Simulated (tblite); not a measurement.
```xyz
19
charge 0, multiplicity 1
C     2.5819    0.0667    0.2837
O     1.4816    0.9217    0.0899
C     0.4261    0.2971   -0.5680
C    -0.9625    0.7885   -0.3229
C    -1.2044    1.9402    0.6177
C    -0.5406   -0.5553    0.2234
Si   -1.2107   -2.1640   -0.4723
H     2.3060   -0.8087    0.8836
H     3.3384    0.6469    0.8087
H     2.9860   -0.2800   -0.6758
H     0.6847   -0.0353   -1.5746
H    -1.6241    0.7770   -1.1822
H    -1.1585    2.8841    0.0775
H    -0.4439    1.9537    1.3935
H    -2.1866    1.8525    1.0805
H    -0.3432   -0.5420    1.2904
H    -1.3538   -2.0395   -1.9246
H    -0.2711   -3.2460   -0.1638
H    -2.5151   -2.4483    0.1277
```

What structure does this define?

The molecule is C₅H₁₂OSi. Its SMILES string is `CO[C@@H]1[C@H](C)[C@H]1[SiH3]`. Independent rings (smallest set): 1 of 3 members. Among its groups: ether, Si–H bond. This geometry has C1 symmetry. Coordination, clear cases only: 2 C tetrahedral; 1 O bent; 1 Si tetrahedral.

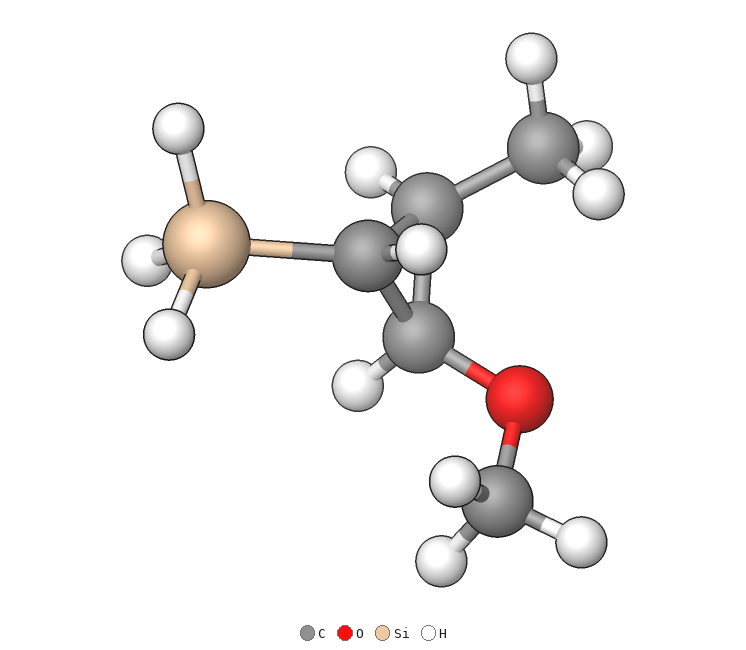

Figure made from data computed with tblite.

Timing: the GFN2-xTB harmonic vibrations run behind this (19 atoms in its input) needed 1 s of wall time on one thread of Arm Neoverse N1, with a peak memory of 0.18 GiB. The host was shared with other jobs, which can slow a run.
